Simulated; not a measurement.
# Scatterers in a Na chain started as a zigzag, part 2 of 4

Aim: how strongly do single defects scatter electrons in this chain?

DFT PBE, plane waves, PAW; relaxation of a chain's period (the session's first sound run).

So far. Step 2 (Relaxing the period): The cell's length comes to 4.509 Å with no moment. That is -19 % against the start, more than a small adjustment.

### 3. The wire at its relaxed period

This step: DFT PBE, plane waves, PAW; channels and complex bands of a perfect chain.

At the relaxed period the Bloch states of the perfect chain are found at each energy: those that move forward count the open channels, and those that decay describe how a disturbance dies away inside the wire itself. An energy step of 0.035 eV is under the 0.039 eV that the program asks for its thermal average at 300 K.

File input.yaml:

```yaml
crystal:
  lattice:
    - [9.0, 0.0, 0.0]
    - [0.0, 7.5, 0.0]
    - [0.0, 0.0, 4.5085091752]
  atoms:
    - { symbol: Na, position: [0.358966218, 0.5, 0.0] }
    - { symbol: Na, position: [0.641033782, 0.5, 0.5] }
kpoints:
  mp_grid: { grid: [1, 1, 18] }
scf:
  occupations: { method: fermi_dirac, width: 0.05 }
hamiltonian:
  xc: pbe
output:
  transmission:
    e_range: [-2, 2]
    de: 0.035
    kmesh: [1, 1]
    reduced_basis: true
    leads: [[0, 0]]
```

Started as:

```
$ dft run input.yaml --threads 4 --pin off --max-ram 8192MiB --backend cpu --events-out ev --progress --plain --runs-dir out
```

Numbers of over 12 decimals in the logs are rounded to 6 here.

Log:

```text
[...]
Crystal: 2 atoms, lattice volume = 304.324 Å³
Basis set: ecut = 420 eV, 5957 PW (Γ)
Bands: 13, of which v1, the nominal top of the filled ones, is band 9 counted from 1 (8 counted from 0)
Symmetry: 8 space group operations
[...]
k-points: 10 of 18
[...]
SCF iter   1: F=—  HF=-2971.978274 eV  |F-HF|=—  |Δ(HF+E_count)|=         —  Δρ=5.38e-4  dr2=9.29e-3  ethr=1.77e-3  ⟨swp⟩=5.3  Hψ=682  notcnv=0
[...]
SCF iter   6: F=-2971.982976 eV  HF=-2971.982976 eV  |F-HF|=5.56e-8  |Δ(HF+E_count)|=   4.22e-6  Δρ=2.61e-6  dr2=3.78e-8  ethr=5.56e-10  ⟨swp⟩=5.6  Hψ=481  notcnv=0
SCF 1 converged in 6 iterations: F = -2971.982976 eV  dr2 = 3.78e-8
[...]
transmission: 6 of 36 steps passed
transmission: 12 of 36 steps passed
[...]
transmission: 36 of 36 steps passed
SCF converged after 6 iterations
Free energy (F): -2971.982976 eV
[...]
Internal energy: -2971.974044 eV  (E = F + TS)
E sigma→0 (E₀):  -2971.978510 eV
Entropy (-TS):   -0.008933 eV (-4.466 meV/atom)
Fermi energy:    -1.104623 eV
[...]
--- Band table (eV; the first three rows and the last of 10) ---
  k-point 0: bands = [... 5 lower, -27.0266, -27.0263, -27.0091, -2.9642, -0.8916, -0.2494, 0.1590, 1.0915]
  k-point 1: bands = [... 5 lower, -27.0287, -27.0243, -27.0092, -2.9409, -0.8687, -0.2273, 0.1810, 1.1143]
  k-point 2: bands = [... 5 lower, -27.0310, -27.0223, -27.0094, -2.8709, -0.8001, -0.1609, 0.2468, 1.1825]
  k-point 9: bands = [... 5 lower, -27.0396, -27.0134, -27.0134, -1.1010, -1.1010, 0.8918, 0.8918, 1.6352]
--- Transmission ---
  basis      : 595 plane waves across, 6 finite elements along
  points     : 1, standing for a mesh of 1 x 1
  filling    : by the input's occupations and mesh, since the crystals that have channels conduct as metals do. If one of these is a semiconductor, that mesh has misplaced its level
  energies   : 115 from -2.000000 to 1.990000 eV about the Fermi level, 0.035000 eV apart; the leads are filled to 0.000000 eV, and channels, transmission and decay are at -0.005000 eV
  crystal 0  : Na2, at the sites [0, 0], period 4.5085 Å: whole cells are its period
    offset         : up to 0.0000 Å between an atom of the period and one for which it stands
    filled         : 3.8 meV under the level at which it is neutral
    channels       : 1.000000e0 a spin
    conductance    : 1.1482e14 S/m² at 300 K; may be off by some 0.0 % by where its bands' edges are placed, 0.0 % from the distance to neutral
```

It took 6 s on 4 threads of AMD EPYC 9R45, shared host; peak memory 0.6 GiB.

Reading the cycles: dr2 is the Hartree energy of the density residual (eV), the measure of convergence; HF is the Harris–Foulkes estimate of the energy, which meets the free energy F at convergence.

This step gave:

| Property | Result |
| --- | --- |
| energy at zero smearing | -2971.9785 eV |
| channels at the energy nearest the Fermi level, one spin | 1 |
| conductance of the lead as this run defines it | 1.000 G₀ |
| band gap | 0 eV |

Open channels of the lead, one spin against energy, zero at the Fermi level:

```csv
energy (eV),"open channels of the lead, one spin"
-2.000,0
-1.790,1
-1.615,1
-1.405,1
-1.195,1
-0.985,1
-0.810,1
-0.600,1
-0.390,1
-0.215,1
-0.005,1
0.205,1
0.415,2
0.590,2
0.800,2
1.010,3
1.185,1
1.395,4
1.605,4
1.815,4
```

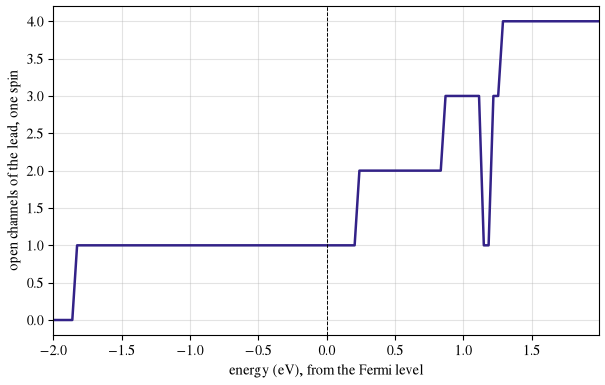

Open channels of the lead, one spin against energy.

The slowest values at each energy, most degenerate partners merged, listed up to 1.5 1/Å. Table of Im kz of the slowest decaying states by energy, zero at the Fermi level:

```csv
energy (eV),decay 1 (Å⁻¹),decay 2 (Å⁻¹),decay 3 (Å⁻¹),decay 4 (Å⁻¹)
-2.000,0.190,0.754,0.876,0.945
-1.510,0.667,0.797,0.871,0.980
-0.985,0.557,0.704,0.784,0.909
-0.495,0.429,0.603,0.693,0.836
-0.005,0.239,0.482,0.589,0.757
0.485,0.316,0.461,0.668,0.863
1.010,0.263,0.557,0.776,0.868
1.500,0.427,0.685,0.790,0.819
```

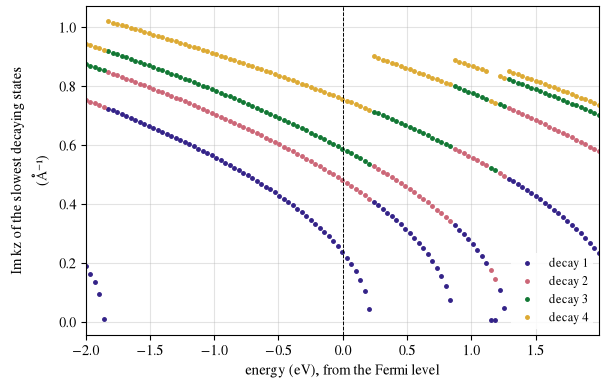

Im kz of the slowest decaying states, plotted against energy.

By hand: the program gives 1.1482 × 10^14 S/m² over the cell's cross-section of 67.50 Å² = 6.750 × 10^-19 m², so one cell conducts 7.750 × 10^-5 S. Divided by G0 = 2e²/h = 7.748 × 10^-5 S this is 1.00 G0, a resistance of 12.9 kΩ.

At the computed energy nearest the Fermi level there are 1 channel a spin, and the thermal average gives 1.00 G₀.

### 4. Relaxing the junction, 13 atoms

This step: DFT PBE, plane waves, PAW; relaxation of a junction in a chain, ends held.

System of this step: Na chain started as a zigzag, N placed at the side, top site. The cell holds 13 atoms: 12 Na and 1 N. Its edges and angles: a = 9.000 Å, b = 7.500 Å, c = 27.051 Å, α = 90.0°, β = 90.0°, γ = 90.0°. Regions: held atoms, 12 atoms (12 Na); free atoms, 1 atom (1 N). Vacuum lies along a and b. The structure's axis is c.

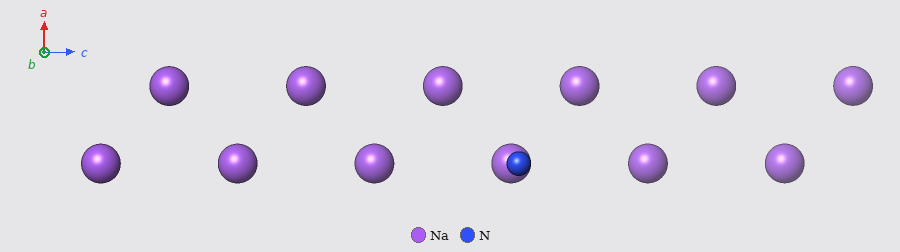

The cell of this step (sodium purple, nitrogen blue).

1 atom at the defect is free to relax, while 12 stay where the perfect chain has them, so that the ends still repeat as a lead.

File input.yaml:

```yaml
crystal:
  lattice:
    - [9.0, 0.0, 0.0]
    - [0.0, 7.5, 0.0]
    - [0.0, 0.0, 27.0510550513]
  atoms:
    - { symbol: Na, position: [0.358966218, 0.5, 0.0] }
    - { symbol: Na, position: [0.641033782, 0.5, 0.083333333] }
    - { symbol: Na, position: [0.358966218, 0.5, 0.166666667] }
    - { symbol: Na, position: [0.641033782, 0.5, 0.25] }
    - { symbol: Na, position: [0.358966218, 0.5, 0.333333333] }
    - { symbol: Na, position: [0.641033782, 0.5, 0.416666667] }
    - { symbol: Na, position: [0.358966218, 0.5, 0.5] }
    - { symbol: Na, position: [0.641033782, 0.5, 0.583333333] }
    - { symbol: Na, position: [0.358966218, 0.5, 0.666666667] }
    - { symbol: Na, position: [0.641033782, 0.5, 0.75] }
    - { symbol: Na, position: [0.358966218, 0.5, 0.833333333] }
    - { symbol: Na, position: [0.641033782, 0.5, 0.916666667] }
    - { symbol: "N", position: [0.358966218, 0.80652, 0.5], spin: 0.3 }
magnetization:
  spin_polarized: true
kpoints:
  mp_grid: { grid: [1, 1, 3] }
scf:
  occupations: { method: fermi_dirac, width: 0.05 }
hamiltonian:
  xc: pbe
relax:
  constraints: [{ sites: [0, 1, 2, 3, 4, 5, 6, 7, 8, 9, 10, 11] }]
  f_tol: 0.03
  max_steps: 40
```

Log:

```text
[...]
Crystal: 13 atoms, lattice volume = 1825.946 Å³
Basis set: ecut = 420 eV, 35721 PW (Γ), exchange–correlation on 128×108×384 points (8 copies of the dense FFT grid, shifted against one another)
Bands: 70, of which v1, the nominal top of the filled ones, is band 57 counted from 1 (56 counted from 0)
Symmetry: 2 space group operations
[...]
k-points: 2 of 3
[...]
Starting moments: Σ|m| = 0.3 μB on 1 of 13 sites
[...]
SCF iter   1: F=—  HF=-18221.316351 eV  |F-HF|=—  |Δ(HF+E_count)|=         —  Δρ=1.81e-2 (↑1.50e-2 ↓1.81e-2)  dr2=6.74e1  dr2_m=3.89e-2  M=0.007 μB ∫|m|=0.060 μB  β_m=0.30  ethr=3.10e-3  ⟨swp⟩=12.5  Hψ=1378  notcnv=0
[...]
SCF iter   2: F=—  HF=-18229.904859 eV  |F-HF|=—  |Δ(HF+E_count)|=    8.59e0  Δρ=2.49e-2 (↑2.49e-2 ↓2.24e-2)  dr2=2.82e2  dr2_m=2.75e-2  M=0.014 μB ∫|m|=0.022 μB  β_m=0.30  ethr=3.10e-3  ⟨swp⟩=6.5  Hψ=643  notcnv=0  defer=14
[...]
spin=Collinear: LDOS preconditioning applied to the charge; magnetization (m = ρ↑ − ρ↓) channel mixes plain (no charge-response kernel on spin).
SCF iter   3: F=—  HF=-18211.413064 eV  |F-HF|=—  |Δ(HF+E_count)|=    1.85e1  Δρ=4.66e-3 (↑4.66e-3 ↓3.97e-3)  dr2=6.99e0  dr2_m=2.07e-2  M=0.342 μB ∫|m|=0.409 μB  β_m=1.00  ethr=3.10e-3  ⟨swp⟩=5.2  Hψ=526  notcnv=0
[...]
SCF iter  22: F=-18211.701461 eV  HF=-18211.701461 eV  |F-HF|=3.25e-7  |Δ(HF+E_count)|=   1.29e-5  Δρ=8.68e-6 (↑5.02e-6 ↓8.68e-6)  dr2=3.51e-6  dr2_m=4.14e-7  M=2.279 μB ∫|m|=2.435 μB  ethr=1.99e-8  ⟨swp⟩=4.8  Hψ=738  notcnv=0
SCF 1 converged in 22 iterations: F = -18211.701461 eV  dr2 = 3.51e-6
[...]
relax step   1: F+E_penalty+E_count = -18211.70146061 eV  Δ(F+E_penalty+E_count) = +0.000e0 eV  max|allowed force component| = 5.547e-2 eV/Å  Δτ_max = 0.0000 Å  (22 SCF iters, dr2 threshold 2.25e-5 eV, accepted)
[...]
SCF iter   9: F=-18211.703596 eV  HF=-18211.703596 eV  |F-HF|=6.66e-8  |Δ(HF+E_count)|=   5.98e-7  Δρ=1.01e-6 (↑8.63e-7 ↓1.01e-6)  dr2=6.06e-8  dr2_m=2.38e-9  M=2.278 μB ∫|m|=2.435 μB  ethr=8.85e-11  ⟨swp⟩=3.8  Hψ=1016  notcnv=0
SCF 2 converged in 9 iterations: F = -18211.703596 eV  dr2 = 6.06e-8
relax step   2: F+E_penalty+E_count = -18211.70359587 eV  Δ(F+E_penalty+E_count) = -2.135e-3 eV  max|allowed force component| = 4.291e-2 eV/Å  Δτ_max = 0.0455 Å  (9 SCF iters, accepted)
SCF iter   1: F=—  HF=-18211.377157 eV  |F-HF|=—  |Δ(HF+E_count)|=         —  Δρ=4.03e-3 (↑3.66e-3 ↓4.03e-3)  dr2=2.43e-1  dr2_m=1.56e-1  M=2.272 μB ∫|m|=2.434 μB  β_m=0.30  ethr=2.19e-3  ⟨swp⟩=4.0  Hψ=494  notcnv=0
[...]
SCF iter  16: F=-18211.712288 eV  HF=-18211.712288 eV  |F-HF|=1.53e-8  |Δ(HF+E_count)|=   2.02e-8  Δρ=6.97e-7 (↑2.11e-7 ↓6.97e-7)  dr2=1.90e-8  dr2_m=2.53e-9  M=2.269 μB ∫|m|=2.425 μB  ethr=8.85e-11  ⟨swp⟩=4.0  Hψ=575  notcnv=0
SCF 3 converged in 16 iterations: F = -18211.712288 eV  dr2 = 1.90e-8
relax step   3: F+E_penalty+E_count = -18211.71228847 eV  Δ(F+E_penalty+E_count) = -8.693e-3 eV  max|allowed force component| = 1.308e-1 eV/Å  Δτ_max = 0.1953 Å  (16 SCF iters, accepted)
[... from here on, the SCF cycles and remarks between the steps are left out ...]
relax step   4: F+E_penalty+E_count = -18211.72469573 eV  Δ(F+E_penalty+E_count) = -1.241e-2 eV  max|allowed force component| = 2.402e-1 eV/Å  Δτ_max = 0.1974 Å  (11 SCF iters, dr2 threshold 1.02e-5 eV, accepted)
relax step   5: F+E_penalty+E_count = -18211.74874414 eV  Δ(F+E_penalty+E_count) = -2.405e-2 eV  max|allowed force component| = 3.036e-1 eV/Å  Δτ_max = 0.1931 Å  (9 SCF iters, dr2 threshold 5.77e-5 eV, accepted)
relax step   6: F+E_penalty+E_count = -18211.79249696 eV  Δ(F+E_penalty+E_count) = -4.375e-2 eV  max|allowed force component| = 3.269e-1 eV/Å  Δτ_max = 0.1946 Å  (9 SCF iters, dr2 threshold 9.22e-5 eV, accepted)
relax step   7: F+E_penalty+E_count = -18211.86156764 eV  Δ(F+E_penalty+E_count) = -6.907e-2 eV  max|allowed force component| = 3.111e-1 eV/Å  Δτ_max = 0.1985 Å  (10 SCF iters, dr2 threshold 1.00e-4 eV, accepted)
relax step   8: F+E_penalty+E_count = -18211.96356462 eV  Δ(F+E_penalty+E_count) = -1.020e-1 eV  max|allowed force component| = 4.882e-1 eV/Å  Δτ_max = 0.1952 Å  (16 SCF iters, dr2 threshold 8.77e-5 eV, accepted)
relax step   9: F+E_penalty+E_count = -18212.09113519 eV  Δ(F+E_penalty+E_count) = -1.276e-1 eV  max|allowed force component| = 6.603e-1 eV/Å  Δτ_max = 0.1902 Å  (12 SCF iters, dr2 threshold 1.00e-4 eV, accepted)
relax step  10: F+E_penalty+E_count = -18212.24930280 eV  Δ(F+E_penalty+E_count) = -1.582e-1 eV  max|allowed force component| = 7.408e-1 eV/Å  Δτ_max = 0.1969 Å  (11 SCF iters, dr2 threshold 1.00e-4 eV, accepted)
relax step  11: F+E_penalty+E_count = -18212.42363575 eV  Δ(F+E_penalty+E_count) = -1.743e-1 eV  max|allowed force component| = 7.637e-1 eV/Å  Δτ_max = 0.1959 Å  (10 SCF iters, dr2 threshold 1.00e-4 eV, accepted)
relax step  12: F+E_penalty+E_count = -18212.60917195 eV  Δ(F+E_penalty+E_count) = -1.855e-1 eV  max|allowed force component| = 8.158e-1 eV/Å  Δτ_max = 0.2000 Å  (10 SCF iters, dr2 threshold 1.00e-4 eV, accepted)
relax step  13: F+E_penalty+E_count = -18212.79328078 eV  Δ(F+E_penalty+E_count) = -1.841e-1 eV  max|allowed force component| = 8.429e-1 eV/Å  Δτ_max = 0.1940 Å  (11 SCF iters, dr2 threshold 1.00e-4 eV, accepted)
relax step  14: F+E_penalty+E_count = -18212.97921178 eV  Δ(F+E_penalty+E_count) = -1.859e-1 eV  max|allowed force component| = 8.143e-1 eV/Å  Δτ_max = 0.1950 Å  (9 SCF iters, dr2 threshold 1.00e-4 eV, accepted)
relax step  15: F+E_penalty+E_count = -18213.15752713 eV  Δ(F+E_penalty+E_count) = -1.783e-1 eV  max|allowed force component| = 7.624e-1 eV/Å  Δτ_max = 0.1950 Å  (11 SCF iters, dr2 threshold 1.00e-4 eV, accepted)
relax step  16: F+E_penalty+E_count = -18213.31538411 eV  Δ(F+E_penalty+E_count) = -1.579e-1 eV  max|allowed force component| = 6.323e-1 eV/Å  Δτ_max = 0.2000 Å  (9 SCF iters, dr2 threshold 1.00e-4 eV, accepted)
relax step  17: F+E_penalty+E_count = -18213.43428697 eV  Δ(F+E_penalty+E_count) = -1.189e-1 eV  max|allowed force component| = 4.572e-1 eV/Å  Δτ_max = 0.2000 Å  (9 SCF iters, dr2 threshold 1.00e-4 eV, accepted)
relax step  18: F+E_penalty+E_count = -18213.51187353 eV  Δ(F+E_penalty+E_count) = -7.759e-2 eV  max|allowed force component| = 2.789e-1 eV/Å  Δτ_max = 0.2000 Å  (9 SCF iters, dr2 threshold 1.00e-4 eV, accepted)
relax step  19: F+E_penalty+E_count = -18213.55333264 eV  Δ(F+E_penalty+E_count) = -4.146e-2 eV  max|allowed force component| = 1.262e-1 eV/Å  Δτ_max = 0.2000 Å  (9 SCF iters, dr2 threshold 2.89e-5 eV, accepted)
relax step  20: F+E_penalty+E_count = -18213.56535333 eV  Δ(F+E_penalty+E_count) = -1.202e-2 eV  max|allowed force component| = 1.016e-2 eV/Å  Δτ_max = 0.1756 Å  (10 SCF iters, dr2 threshold 3.26e-6 eV, accepted)
[...]
SCF iter   5: F=-18213.565353 eV  HF=-18213.565354 eV  |F-HF|=8.77e-9  |Δ(HF+E_count)|=   4.46e-8  Δρ=5.56e-7 (↑2.60e-7 ↓5.56e-7)  dr2=1.55e-8  dr2_m=1.72e-9  M=1.043 μB ∫|m|=1.485 μB  ethr=3.96e-11  ⟨swp⟩=2.5  Hψ=668  notcnv=0
SCF 21 converged in 5 iterations: F = -18213.565353 eV  dr2 = 1.55e-8
relax step  21: F+E_penalty+E_count = -18213.56535349 eV  Δ(F+E_penalty+E_count) = -1.633e-7 eV  max|allowed force component| = 1.027e-2 eV/Å  Δτ_max = 0.0000 Å  (5 SCF iters, accepted)
SCF converged after 5 iterations
Magnetization: 1.0431 μB (57.0216 up, 55.9784 down)
Absolute magnetization: 1.4868 μB (∫|ρ↑−ρ↓|, with the PAW one-centre terms)
[...]
Per-site moments (μB) at R_I (Å): [(-0.000774165, 1.400448), (-0.00411305, 1.400448), (-0.00190785, 1.400448), (-0.00462023, 1.400448), (0.00284708, 1.400448), (-0.00126731, 0.938535), (-0.00509775, 0.920206), (-0.00126731, 0.938535), (0.00284708, 1.400448), (-0.00462023, 1.400448), (-0.00190785, 1.400448), (-0.00411305, 1.400448), (0.884820, 0.920206)]
Free energy (F): -18213.565353 eV
[...]
Internal energy: -18213.547633 eV  (E = F + TS)
E sigma→0 (E₀):  -18213.556493 eV
Entropy (-TS):   -0.017721 eV (-1.363 meV/atom)
Fermi energy:    -1.238362 eV
[...]
--- Forces (eV/Å), atoms counted from 1 ---
  atom   1  Na    -0.00064074    -0.00000285     0.00000000
  atom   2  Na    -0.00187553     0.00000627     0.00850025
  atom   3  Na     0.00631584     0.00002005    -0.00314812
  atom   4  Na     0.00371142    -0.00013228     0.00867260
  atom   5  Na    -0.06804801    -0.00033572     0.02167836
  atom   6  Na     0.13269237     0.00451165     0.15866379
  atom   7  Na    -0.14530949     0.00214374     0.00000000
  atom   8  Na     0.13269237     0.00451165    -0.15866379
  atom   9  Na    -0.06804801    -0.00033572    -0.02167836
  atom  10  Na     0.00371142    -0.00013228    -0.00867260
  atom  11  Na     0.00631584     0.00002005     0.00314812
  atom  12  Na    -0.00187553     0.00000627    -0.00850025
  atom  13  N      0.00033980    -0.01026530     0.00000000
  max |Σ_I F_I| component: 1.82e-5 eV/Å
--- Relaxed structure (21 steps of the walk, 21 accepted, 0 SCFs on fresh bases) ---
  F+E_penalty+E_count = -18213.56535349 eV   max|allowed force component| = 1.027e-2 eV/Å
  atoms:
    - { symbol: Na, position: [0.358966218, 0.5, 0.0] }
    - { symbol: Na, position: [0.641033782, 0.5, 0.083333333] }
    - { symbol: Na, position: [0.358966218, 0.5, 0.166667] }
    - { symbol: Na, position: [0.641033782, 0.5, 0.25] }
    - { symbol: Na, position: [0.358966218, 0.5, 0.333333333] }
    - { symbol: Na, position: [0.641033782, 0.5, 0.416666667] }
    - { symbol: Na, position: [0.358966218, 0.5, 0.5] }
    - { symbol: Na, position: [0.641033782, 0.5, 0.583333333] }
    - { symbol: Na, position: [0.358966218, 0.5, 0.666666667] }
    - { symbol: Na, position: [0.641033782, 0.5, 0.75] }
    - { symbol: Na, position: [0.358966218, 0.5, 0.833333333] }
    - { symbol: Na, position: [0.641033782, 0.5, 0.916666667] }
    - { symbol: N, position: [0.606827, 0.502132, 0.5] }
```

Wall time 2 min (4 threads); peak memory 2.5 GiB; 6.4 min of CPU time.

Relaxation path:

```csv
step,energy less that of the first step (eV),largest force component (eV/Å)
1,0.0000,0.0555
2,-0.0021,0.0429
3,-0.0108,0.1308
4,-0.0232,0.2402
5,-0.0473,0.3036
6,-0.0910,0.3269
7,-0.1601,0.3111
8,-0.2621,0.4882
9,-0.3897,0.6603
10,-0.5478,0.7408
11,-0.7222,0.7637
12,-0.9077,0.8158
13,-1.0918,0.8429
14,-1.2778,0.8143
15,-1.4561,0.7624
16,-1.6139,0.6323
17,-1.7328,0.4572
18,-1.8104,0.2789
19,-1.8519,0.1262
20,-1.8639,0.0102
21,-1.8639,0.0103
```

Forces are held to the 2 operations that the run works with; a distortion that breaks them can't arise in this run.

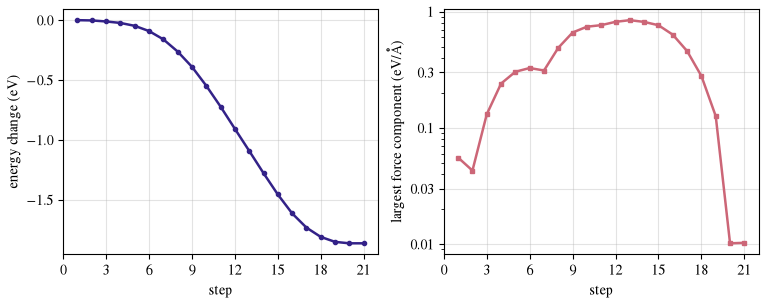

Energy and largest force along the relaxation.

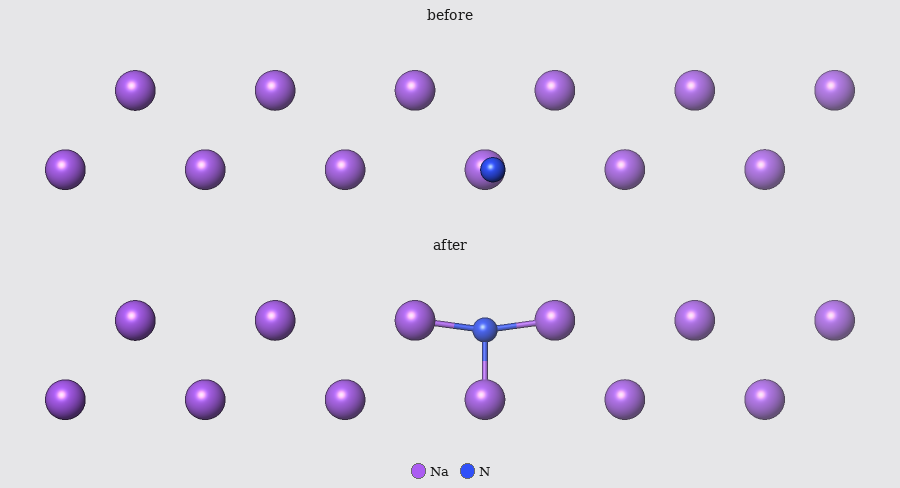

The structure before and after the relaxation, drawn at the same scale.

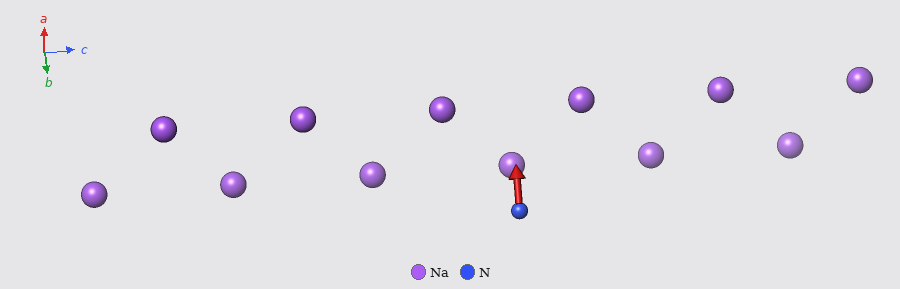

Displacements in the relaxation, scaled; the longest in the cell stands for 3.19 Å.

The atoms that moved most (Å):

```
atom     dx      dy     dz  length
 N13  2.231  -2.283  0.000   3.192
```

The relaxed structure:

```cif
data_structure
_symmetry_space_group_name_H-M 'P 1'
_symmetry_Int_Tables_number 1
_cell_length_a 9.0000
_cell_length_b 7.5000
_cell_length_c 27.0511
_cell_angle_alpha 90.000
_cell_angle_beta 90.000
_cell_angle_gamma 90.000
_cell_volume 1825.95
loop_
_atom_site_label
_atom_site_type_symbol
_atom_site_fract_x
_atom_site_fract_y
_atom_site_fract_z
_atom_site_occupancy
Na1 Na 0.35897 0.50000 0.00000 1
Na2 Na 0.64103 0.50000 0.08333 1
Na3 Na 0.35897 0.50000 0.16667 1
Na4 Na 0.64103 0.50000 0.25000 1
Na5 Na 0.35897 0.50000 0.33333 1
Na6 Na 0.64103 0.50000 0.41667 1
Na7 Na 0.35897 0.50000 0.50000 1
Na8 Na 0.64103 0.50000 0.58333 1
Na9 Na 0.35897 0.50000 0.66667 1
Na10 Na 0.64103 0.50000 0.75000 1
Na11 Na 0.35897 0.50000 0.83333 1
Na12 Na 0.64103 0.50000 0.91667 1
N13 N 0.60683 0.50213 0.50000 1
```

Numbers from this step:

- energy at zero smearing: -18213.5565 eV
- total moment: 1.043 μB
- absolute moment: 1.487 μB

[end of part 2 of 4]

[Logs are printed without paths, hosts, clocks, repeated set-up lines and the standing remarks that a program may print on its own settings, such as how far it seeks lower states.]

[Hosts, paths, dates, database ids (printed as entryN), source tags and the programs' standing remarks are cut or masked in the printed files.]
